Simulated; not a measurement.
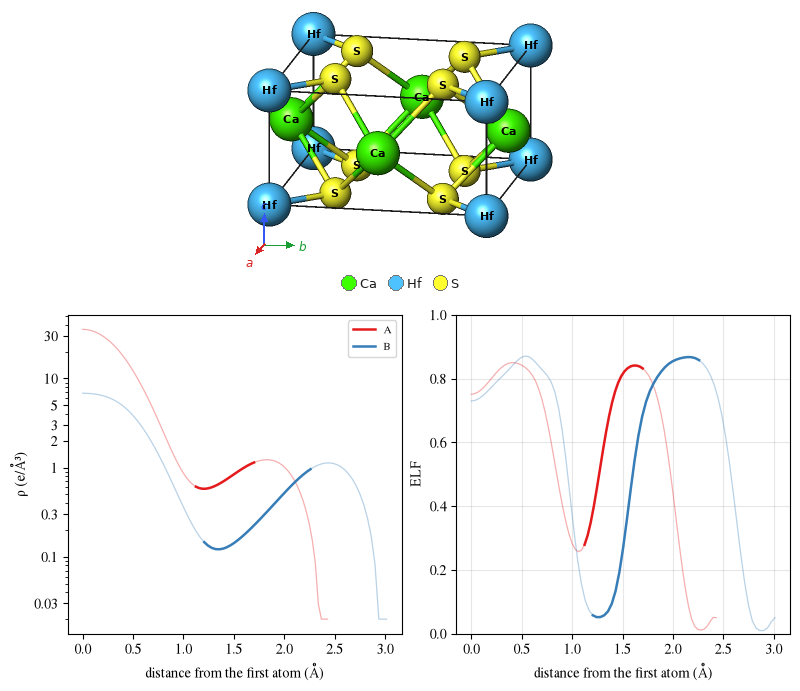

Ca$_{2}$HfS$_{4}$. Valence pseudo-density and ELF along straight lines between neighbouring atoms. Thin, pale parts lie inside the atomic spheres. The structure is drawn too.

Space group P4/mmm; a cell that goes back to a database of computed crystals (as listed there, or changed since), not necessarily the ambient phase; started from the K2PdCl4-123 prototype, which need not be the ambient phase.

Level of theory: DFT, r2SCAN+rVV10, plane waves, PAW.

Core electrons are frozen (PAW), and the valence fields are smoothed inside the atomic spheres.

Question: Which curve belongs to which contact (Ca–S and Hf–S)? The first atom named is at distance zero.

Answer: Curve A: Hf–S (2.43 Å): the density is about 0.58 e/Å³ at the midpoint; the ELF peaks at about 0.85 in the valence shell of S, 0.8 Å from its nucleus, and is about 0.40 at the midpoint. Curve B: Ca–S (3.01 Å): the density is about 0.14 e/Å³ at the midpoint, with its minimum of 0.12 e/Å³ about 1.4 Å from Ca; the ELF peaks at about 0.85 in the valence shell of S, 0.9 Å from its nucleus, and is about 0.25 at the midpoint (a largely ionic contact).

Timing: the r2SCAN+rVV10 single point behind this (7 atoms in its input) took 13 s (wall time) on 4 threads of Arm Neoverse V2, with a peak memory of 1.1 GiB. The command was `dft run input.yaml --threads 4 --pin off --max-ram 4608MiB --backend cpu --events-out ev --progress --plain --runs-dir out`. The host was shared with other jobs. The program was a development build.
